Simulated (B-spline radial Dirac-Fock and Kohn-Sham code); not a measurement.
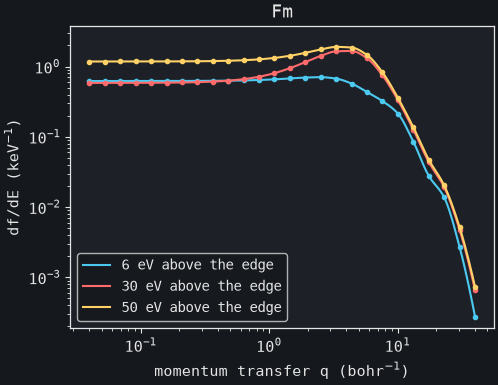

The generalised oscillator strength of one subshell against momentum transfer, at the energies in the key. It refers to atomic Fm, N7 (4f7/2) edge at 580.6 eV (a computed orbital energy). Level of theory: first Born approximation, a Dirac–Hartree–Slater potential with a Latter tail, continuum alone (no white lines); calculated with a B-spline radial atomic code.

What is the optical limit 50 eV above the edge?

Answer. 1.18 keV⁻¹.

Is there a maximum at finite q at 50 eV above the edge?

Answer. Yes, 1.91 keV⁻¹ near q = 3.3 bohr⁻¹.
